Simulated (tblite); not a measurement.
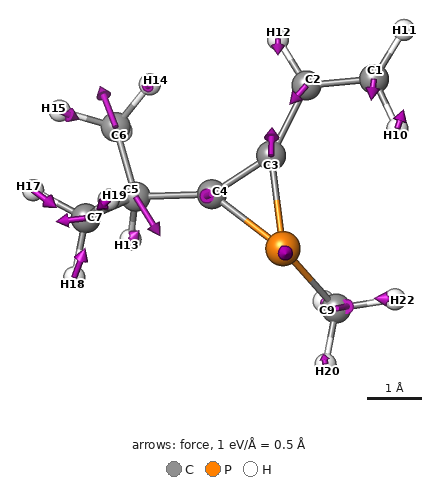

Starting geometry of C8H13P with the computed forces as purple arrows. The picture is a ball-and-stick view, seen face on.

Method: GFN2-xTB geometry optimisation, gas phase in tblite. 

**What follows when this structure is relaxed?**

It isn't relaxed: the largest force vector, on the P atom, is 2.19 eV/Å. The final displacements have little in common with the starting forces (cosine between the two patterns 0.27). After 107 geometry steps the energy has fallen by 0.883 eV. The largest move after the best rigid fit is that of an H atom, 0.80 Å. Largest moves by element: H 0.80 Å, C 0.28 Å, P 0.24 Å. Near-neighbour distances that change, for instance: C–C 1.473 → 1.423 Å, C–H 1.135 → 1.088 Å, C–C 1.485 → 1.528 Å, C–C 1.510 → 1.475 Å. Among the angles between lasting bonds that change: C–P–C 119.1° → 100.8°, C–P–C 117.0° → 101.3°, C–C–H 114.2° → 120.6°. Among other motions, torsion angles change about C–C by about 40°, C–C by about 35°.

Cost: the GFN2-xTB geometry optimisation behind this (22 atoms in its input) took 0.76 s of wall time on one thread of Arm Neoverse V2, with a peak memory of 0.18 GiB. The host was shared, so the time is rough.
